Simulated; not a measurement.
## What a change does: single-point calculation on AlN

System: AlN (F-43m, 2 atoms in the cell).
Method of run A: DFT, PBE, all-electron PAW with datasets made for the crystal, scalar-relativistic, no spin polarisation.

Its volume is 0.55 times that of the source entry. Text and figures count atoms from 1; the logs count them from 0 in places.

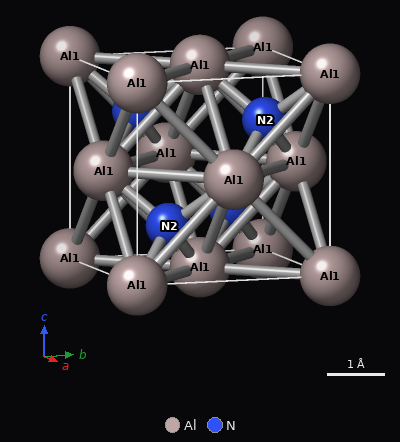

Fig. 1: The structure as given in the input (ball-and-stick view of the cell 4 times as large as that of the calculation, set on its symmetry axes, seen slightly off an axis; atoms are numbered from 1 in the order of the input). Near neighbours in the crystal (not all of them lie inside the picture): Al has 12 Al at 2.55 Å and 4 N at 1.56 Å; N has 4 Al at 1.56 Å.

### Input file, run A
```yaml
crystal:
  lattice:
    - [0.0, 1.8037451469, 1.8037451469]
    - [1.8037451469, 0.0, 1.8037451469]
    - [1.8037451469, 1.8037451469, 0.0]
  atoms:
    - { symbol: Al, position: [0.0, 0.0, 0.0] }
    - { symbol: "N", position: [0.25, 0.25, 0.25] }
kpoints:
  mp_grid: { grid: [17, 17, 17] }
scf:
  occupations: { method: fermi_dirac, width: 0.08 }
hamiltonian:
  xc: pbe
  pseudopotentials: { kind: all_electron, datasets: crystal }
output:
  forces: true
  stress: true
  eigenvalues: true
```

Command:
```bash
dft run input.yaml --threads 1 --pin off --max-ram 2048MiB --backend cpu --events-out ev --progress --plain --runs-dir out
```

Hardware: 1 thread of Intel Xeon (Granite Rapids), 64 GiB of memory available, shared host.

### Output, shortened to warnings, some set-up lines, iterations and results (run A)
```
Basis set: ecut = 680 eV, 459 PW (Γ), exchange–correlation on 48×48×48 points (8 copies of the dense FFT grid, shifted against one another)
Symmetry: 24 space group operations
k-points: 165 of 4913 (time reversal used)
Initial density: superposition of atomic densities (neutral atoms: chi_scale 0, normalization atom)
[...]
SCF iter   1: F=—  HF=-8097.749983 eV  |F-HF|=—  |Δ(HF+E_count)|=         —  Δρ=3.47e-1  dr2=1.17e1  ethr=7.46e-2  ⟨swp⟩=2.0  Hψ=10677  notcnv=0
SCF iter   2: F=—  HF=-8093.742739 eV  |F-HF|=—  |Δ(HF+E_count)|=    4.01e0  Δρ=6.96e-2  dr2=1.74e-1  ethr=1.05e-3  ⟨swp⟩=3.0  Hψ=9213  notcnv=0  defer=53
SCF iter   3: F=—  HF=-8093.722839 eV  |F-HF|=—  |Δ(HF+E_count)|=   1.99e-2  Δρ=2.59e-2  dr2=2.89e-2  ethr=1.05e-3  ⟨swp⟩=3.1  Hψ=4301  notcnv=0  defer=2
SCF iter   4: F=—  HF=-8093.735413 eV  |F-HF|=—  |Δ(HF+E_count)|=   1.26e-2  Δρ=5.69e-3  dr2=1.50e-3  ethr=1.80e-4  ⟨swp⟩=2.1  Hψ=3662  notcnv=0  defer=5
SCF iter   5: F=—  HF=-8093.736307 eV  |F-HF|=—  |Δ(HF+E_count)|=   8.93e-4  Δρ=9.14e-4  dr2=3.93e-5  ethr=9.40e-6  ⟨swp⟩=3.1  Hψ=4658  notcnv=0  defer=2
SCF iter   6: F=—  HF=-8093.737353 eV  |F-HF|=—  |Δ(HF+E_count)|=   1.05e-3  Δρ=3.06e-4  dr2=1.44e-6  ethr=2.46e-7  ⟨swp⟩=3.0  Hψ=4891  notcnv=0  defer=1
SCF iter   7: F=—  HF=-8093.737358 eV  |F-HF|=—  |Δ(HF+E_count)|=   5.43e-6  Δρ=5.73e-5  dr2=6.40e-8  ethr=9.02e-9  ⟨swp⟩=3.0  Hψ=3560  notcnv=0  defer=1
SCF iter   8: F=-8093.737358 eV  HF=-8093.737358 eV  |F-HF|=2.47e-10  |Δ(HF+E_count)|=   1.65e-7  Δρ=3.49e-6  dr2=4.92e-10  ethr=4.00e-10  ⟨swp⟩=3.0  Hψ=3820  notcnv=0  …
SCF 1 converged in 8 iterations: F = -8093.737356 eV  dr2 = 4.92e-10
  Residual-converged pass: ⟨swp⟩=3.0  Hψ=4481  notcnv=0  max |occ|·‖R‖ = 5.0e-6 eV (tolerance 5.3e-6 eV)  dr2=5.39e-10  dr2_onsite=5.93e-10  max |Δocc| = 4.3e-17
SCF converged after 8 iterations
Free energy (F): -8093.737356 eV
Harris-Foulkes:  -8093.737356 eV  (|F-HF|=2.47e-10)
Internal energy: -8093.737356 eV  (E = F + TS)
E sigma→0 (E₀):  -8093.737356 eV
Past the cutoff: the bands carry plane waves up to 1.75 times it, of which those up to 1.5 times it add -0.000243 eV an atom, each by itself; the spheres take 0.000176 eV an atom off the energy for waves past 1.75 times it
By the cutoff:   a pressure is off by up to 0.010 GPa (1.2 times the spheres' own share and the shells' term, over an atom's volume, and 0.004 GPa: a bound that held against runs at twice the plane waves)
Past the cutoffs: a stress includes 0.0049 GPa for waves and charges beyond them, in addition to the slope of what the spheres take
In the spheres:  the bands' charges fall short by 9.7e-8 e at most (sound up to 1e-3)
Fermi energy:    19.200613 eV
--- Per-component energies (eV) ---
  E_band       = -326.215381
  E_kinetic    = 387.724462
  E_local      = -1522.167833  (includes V_loc(G=0)·N_el)
  E_nonlocal   = -206.642726
  E_hartree    = 617.923639
  E_xc         = -136.285211
  E_vxc        = -177.489909  (∫ρ·V_xc dr)
  E_paw        = -8189.118038  (= ΣΔE_a)
  E_vpaw       = -2510.336927  (= ΣTr[D̂ρ^β])
  E_ewald      = -1512.022365
  E_smearing   = -0.000000  (= −TS)
  E_closure    = 2466.850716  (closes the sum)
  Σ components = -8093.737356   (vs F -8093.737356, Δ=0.00e0)
  The terms above E_closure are by the made datasets' own strengths, without shells solved beside the bands.
--- Forces (eV/Å), atoms counted from 1 ---
  atom   1  Al     0.00000000    -0.00000000     0.00000000
  atom   2  N     -0.00000000     0.00000000     0.00000000
  max |Σ_I F_I| component: 4.63e-16 eV/Å
--- Stress (GPa, compression-positive) ---
      357.257502       0.000000      -0.000000
        0.000000     357.257502       0.000000
       -0.000000       0.000000     357.257502
  P = ⅓ Tr σ = 357.2575 GPa (3572.575 kbar)
```

Run B used a changed input.

### The two runs side by side

```tsv
quantity	run A	run B
outcome	converged	converged
free energy per atom (eV)	−4046.8687	−228.9746
gap on the mesh (eV)	3.38	3.37
pressure (GPa)	357.26	353.13
largest force (eV/Å)	0.000	0.000
SCF iterations	8	6
irreducible k-points	165	165
plane waves at Γ	459	1211
wall time (shared host)	12 s	3.2 s
```

Which change of the input explains these differences?

The change (lines with − go, lines with + come):
```diff
-  pseudopotentials: { kind: all_electron, datasets: crystal }
+  pseudopotentials: { kind: nc }
```

The total energies belong to different models, so their difference says nothing on which is more stable or more accurate. The pressure goes from 357.26 to 353.13 GPa. The SCF takes 6 iterations against 8. The plane waves at Γ go from 459 to 1211. On the same kind of shared host run B took about 0.26 times as long. The two runs start from different initial densities, which also moves the count.

### Output, shortened to warnings, some set-up lines, iterations and results (run B)
```
Basis set: ecut = 1240 eV, 1211 PW (Γ), exchange–correlation on 60×60×60 points (8 copies of the dense FFT grid, shifted against one another)
Symmetry: 24 space group operations
k-points: 165 of 4913 (time reversal used)
Initial density: superposition of atomic densities (chi_scale 0.1, normalization cell, long waves kept (reshape's long-wave potential 0.00 eV rms))
[...]
SCF iter   1: F=—  HF=-461.355116 eV  |F-HF|=—  |Δ(HF+E_count)|=         —  Δρ=3.13e-1  dr2=9.47e0  ethr=3.10e-3  ⟨swp⟩=6.4  Hψ=11949  notcnv=0
SCF iter   2: F=—  HF=-457.976514 eV  |F-HF|=—  |Δ(HF+E_count)|=    3.38e0  Δρ=6.54e-2  dr2=1.62e-1  ethr=3.10e-3  ⟨swp⟩=3.8  Hψ=4825  notcnv=0
SCF iter   3: F=—  HF=-457.948486 eV  |F-HF|=—  |Δ(HF+E_count)|=   2.80e-2  Δρ=2.70e-2  dr2=2.95e-2  ethr=2.02e-3  ⟨swp⟩=2.4  Hψ=2969  notcnv=0
SCF iter   4: F=—  HF=-457.949234 eV  |F-HF|=—  |Δ(HF+E_count)|=   7.48e-4  Δρ=9.36e-4  dr2=2.95e-5  ethr=3.69e-4  ⟨swp⟩=2.0  Hψ=1980  notcnv=0
SCF iter   5: F=—  HF=-457.949290 eV  |F-HF|=—  |Δ(HF+E_count)|=   5.56e-5  Δρ=1.83e-4  dr2=1.16e-6  ethr=3.69e-7  ⟨swp⟩=2.0  Hψ=1965  notcnv=0
SCF iter   6: F=-457.949290 eV  HF=-457.949290 eV  |F-HF|=1.76e-8  |Δ(HF+E_count)|=   3.07e-7  Δρ=2.55e-5  dr2=3.37e-8  ethr=1.25e-9  ⟨swp⟩=6.8  Hψ=8082  notcnv=0
SCF 1 converged in 6 iterations: F = -457.949290 eV  dr2 = 3.37e-8
SCF converged after 6 iterations
Free energy (F): -457.949290 eV
Harris-Foulkes:  -457.949290 eV  (|F-HF|=1.76e-8)
Internal energy: -457.949290 eV  (E = F + TS)
E sigma→0 (E₀):  -457.949290 eV
Fermi energy:    16.427972 eV
--- Per-component energies (eV) ---
  E_band       = 66.682901
  E_kinetic    = 273.055931
  E_local      = -186.322984  (includes V_loc(G=0)·N_el)
  E_nonlocal   = -2.321664
  E_hartree    = 62.806160
  E_xc         = -246.036033
  E_vxc        = -143.342556  (∫ρ·V_xc dr)
  E_ewald      = -359.130698
  E_smearing   = -0.000000  (= −TS)
  E_closure    = 0.000000  (closes the sum)
  Σ components = -457.949290   (vs F -457.949290, Δ=0.00e0)
--- Forces (eV/Å), atoms counted from 1 ---
  atom   1  Al     0.00000000    -0.00000000    -0.00000000
  atom   2  N      0.00000000    -0.00000000     0.00000000
  max |Σ_I F_I| component: 8.88e-16 eV/Å
--- Stress (GPa, compression-positive) ---
      353.131442      -0.000000      -0.000000
       -0.000000     353.131442       0.000000
       -0.000000       0.000000     353.131442
  P = ⅓ Tr σ = 353.1314 GPa (3531.314 kbar)
```

For run A: The cell is under a pressure of 357 GPa at this level, so it is not at its equilibrium volume. For run B: The cell is under a pressure of 353 GPa at this level, so it is not at its equilibrium volume.
